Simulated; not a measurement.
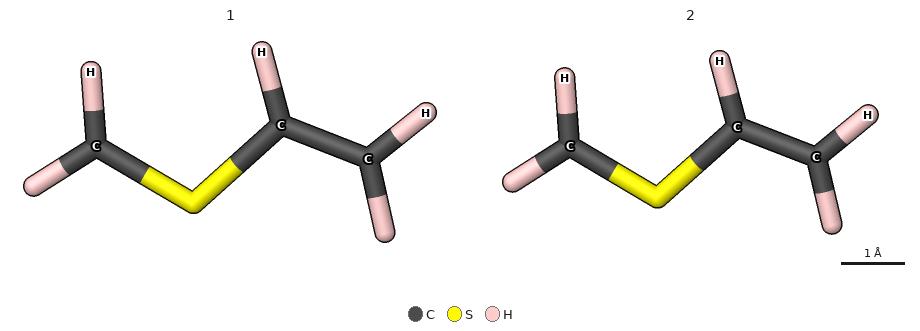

Two geometries of C3H5S (charge +1), drawn at one scale. One is the start of a relaxation, the other its converged end. The picture is a stick view, seen at a tilt.

Computed with RKS PBE-D4/def2-SVP. Settings: force threshold 0.03 eV/Å; at most 250 steps.

Which geometry has the lower energy?

Structure 2 is the relaxed one. An H atom moves most after the best rigid fit: 0.31 Å. Largest moves by element: H 0.31 Å, C 0.21 Å, S 0.11 Å. Among the contacts that change: C–S 1.938 → 1.755 Å, C–S 1.794 → 1.630 Å, C–C 1.492 → 1.352 Å, C–H 1.216 → 1.105 Å. The energy falls by 193.8 kJ/mol in 5 geometry steps. Largest force component: 3.7 eV/Å at the start, 0.024 eV/Å at the end.

Run time: the run behind this (9 atoms in its input) took 7.5 s of wall time on 2 threads of Intel Xeon Platinum 8375C. The host was shared, and the program was a development build.
